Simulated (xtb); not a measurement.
# C2H6N2 (SMILES [H]/N=C/CN): levels of theory compared

We compute a comparison of 3 runs (GFN2-xTB, GFN0-xTB, GFN1-xTB) of C2H6N2. 

The results are computed with xtb 6.7.1.

1 further run of the same task is left out (set aside as unsound or not needed).

### 1 The system as given

C2H6N2: 10 atoms, total charge 0, spin state singlet. As SMILES, `[H]/N=C/CN`. Geometry: optimised at GFN2-xTB. This is one conformer, not always the lowest.

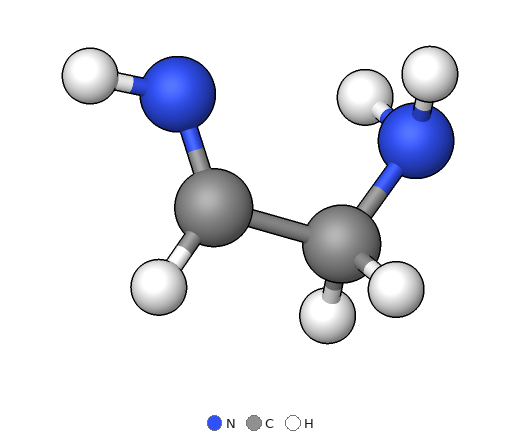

The structure, seen from a chosen angle (nitrogen blue, carbon grey, hydrogen white).

### 2 Energy and gradient at GFN2-xTB (run 1)

File mol.coord:

```
$coord
     -1.944382673328      1.767122583386     -1.316600536919  n
     -1.787849099521     -0.155021792908      0.060626193530  c
      0.757419238285     -1.152874665481      0.825124345878  c
      2.904985264533      0.254404379528     -0.118780625289  n
     -3.721490569557      2.342018844472     -1.767691390950  h
     -3.397810720027     -1.241330855649      0.803980200270  h
      0.845983142842     -1.195845147829      2.894508622898  h
      0.908756065250     -3.112549002610      0.169098362810  h
      2.782018895878      2.069412622912      0.489945512879  h
      2.809595669214      0.328098029210     -2.034352534122  h
$end
```

Run with:

```bash
$ xtb mol.coord --chrg 0 --grad --json > run.log
```

The log of the run:

```text
* xtb version 6.7.1
[...]
          :  # basis functions                  22          :
[...]
          :  # electrons                        24          :
[...]
          :  Hamiltonian                  GFN2-xTB          :
[...]
          :  net charge                          0          :
          :  unpaired electrons                  0          :
[...]
   *** convergence criteria satisfied after 10 iterations ***
[...]
         ::                     SUMMARY                     ::
         :::::::::::::::::::::::::::::::::::::::::::::::::::::
         :: total energy             -13.129795323803 Eh    ::
         :: gradient norm              0.000530499430 Eh/a0 ::
         :: HOMO-LUMO gap              3.453589798796 eV    ::
         ::.................................................::
         :: SCC energy               -13.306199622045 Eh    ::
         :: -> isotropic ES            0.020077390379 Eh    ::
         :: -> anisotropic ES          0.001696751902 Eh    ::
         :: -> anisotropic XC          0.017618136265 Eh    ::
         :: -> dispersion             -0.004226258776 Eh    ::
         :: repulsion energy           0.176404298242 Eh    ::
         :: add. restraining           0.000000000000 Eh    ::
         :: total charge              -0.000000000000 e     ::
         :::::::::::::::::::::::::::::::::::::::::::::::::::::
[...]
        12        2.0000           -0.3675680             -10.0020 (HOMO)
        13                         -0.2406509              -6.5484 (LUMO)
[...]
          | TOTAL ENERGY              -13.129795323803 Eh   |
          | GRADIENT NORM               0.000530499430 Eh/α |
          | HOMO-LUMO GAP               3.453589798796 eV   |
           -------------------------------------------------
[...]
```

Standard error:

```text
normal termination of xtb
```

Wall time 0.025 s (1 thread of Intel Xeon 6975P-C (Granite Rapids), shared host).

### 3 Energy and gradient at GFN0-xTB (run 2)

File .CHRG:

```
0
```

File .UHF:

```
0
```

mol.coord is that of step 2.

Run with:

```bash
$ xtb mol.coord --grad --gfn 0 | tee mol.out
```

The log of the run:

```text
* xtb version 6.7.1
[...]
          :  # basis functions                  28          :
[...]
          :  # electrons                        24          :
[...]
 Zeroth order Hamiltonian       ...        0 min,  0.000 sec ( 11.445%)
[...]
         ::                     SUMMARY                     ::
         :::::::::::::::::::::::::::::::::::::::::::::::::::::
         :: total energy             -13.409000815374 Eh    ::
         :: gradient norm              0.030557038841 Eh/a0 ::
         :: HOMO-LUMO gap              4.281231775976 eV    ::
         ::.................................................::
         :: H0 energy                -13.438283475733 Eh    ::
         :: repulsion energy           0.183726263629 Eh    ::
         :: electrostat energy        -0.129071595700 Eh    ::
         :: -> Gsolv                   0.000000000000 Eh    ::
         ::    -> Gsasa                0.000000000000 Eh    ::
         ::    -> Gshift               0.000000000000 Eh    ::
         :: dispersion energy         -0.002002747233 Eh    ::
         :: short-range corr.         -0.023369260337 Eh    ::
         :: add. restraining           0.000000000000 Eh    ::
         :: total charge              -0.000000000000 e     ::
         :::::::::::::::::::::::::::::::::::::::::::::::::::::
[...]
        12        2.0000           -0.4353257             -11.8458 (HOMO)
        13                         -0.2779933              -7.5646 (LUMO)
[...]
          | TOTAL ENERGY              -13.409000815374 Eh   |
          | GRADIENT NORM               0.030557038841 Eh/α |
          | HOMO-LUMO GAP               4.281231775976 eV   |
           -------------------------------------------------
[...]
```

Standard error:

```text
normal termination of xtb
```

It took 0.029 s on 1 thread of Intel Xeon 6975P-C (Granite Rapids), shared host.

### 4 The energy at GFN1-xTB (run 3)

.CHRG is that of step 3.

.UHF is that of step 3.

File in.coord:

```
$coord angs
    -1.0289230     0.9351210    -0.6967150  N
    -0.9460890    -0.0820340     0.0320820  C
     0.4008090    -0.6100750     0.4366370  C
     1.5372520     0.1346250    -0.0628560  N
    -1.9693280     1.2393430    -0.9354220  H
    -1.7980440    -0.6568840     0.4254480  H
     0.4476750    -0.6328140     1.5317080  H
     0.4808930    -1.6470900     0.0894830  H
     1.4721810     1.0950860     0.2592680  H
     1.4867740     0.1736220    -1.0765330  H
$end
```

Run with:

```bash
$ xtb --gfn 1 -P 1 -- in.coord | tee run.log
```

The log of the run:

```text
* xtb version 6.7.1
[...]
          :  # basis functions                  28          :
[...]
          :  # electrons                        24          :
[...]
          :  Hamiltonian                  GFN1-xTB          :
[...]
          :  net charge                          0          :
          :  unpaired electrons                  0          :
[...]
   *** convergence criteria satisfied after 9 iterations ***
[...]
         ::                     SUMMARY                     ::
         :::::::::::::::::::::::::::::::::::::::::::::::::::::
         :: total energy             -13.829718362642 Eh    ::
         :: gradient norm              0.017004494944 Eh/a0 ::
         :: HOMO-LUMO gap              3.888009597447 eV    ::
         ::.................................................::
         :: SCC energy               -13.997663819020 Eh    ::
         :: -> electrostatic           0.035001232132 Eh    ::
         :: repulsion energy           0.170594065294 Eh    ::
         :: dispersion energy         -0.002648608916 Eh    ::
         :: halogen bond corr.         0.000000000000 Eh    ::
         :: add. restraining           0.000000000000 Eh    ::
         :: total charge              -0.000000000000 e     ::
         :::::::::::::::::::::::::::::::::::::::::::::::::::::
[...]
        12        2.0000           -0.4010332             -10.9127 (HOMO)
        13                         -0.2581515              -7.0247 (LUMO)
[...]
          | TOTAL ENERGY              -13.829718362642 Eh   |
          | GRADIENT NORM               0.017004494944 Eh/α |
          | HOMO-LUMO GAP               3.888009597447 eV   |
           -------------------------------------------------
[...]
```

Standard error:

```text
normal termination of xtb
```

It took 0.025 s on 1 thread of Intel Xeon 6975P-C (Granite Rapids), shared host.

### 5 The series

```csv
run,level,task,energy (Eh),dipole moment (D),HOMO energy (eV),LUMO energy (eV),wall time
1,GFN2-xTB,gradient,-13.129795,2.03,-10.00,-6.55,0.025 s
2,GFN0-xTB,gradient,-13.409001,3.10,-11.85,-7.56,0.029 s
3,GFN1-xTB,energy,-13.829718,2.83,-10.91,-7.02,0.025 s
```

### 6 Summary of results

| quantity | value |
| --- | --- |
| run 3: total energy | -13.82972 Eh |
| run 3: dipole moment | 2.83 D |
| run 3: HOMO energy | -10.91 eV |
| run 3: LUMO energy | -7.02 eV |
| run 3: HOMO–LUMO gap | 3.89 eV |
| run 3: dispersion energy | -6.95 kJ/mol |

The dipole moment (its size) runs from 2.03 D (GFN2-xTB) to 3.10 D (GFN0-xTB). The HOMO–LUMO gap runs from 3.45 eV (GFN2-xTB) to 4.28 eV (GFN0-xTB). Force-field and semi-empirical energies have zeros of their own, so their totals don't compare. All runs together took 0.079 s, the longest 0.029 s.
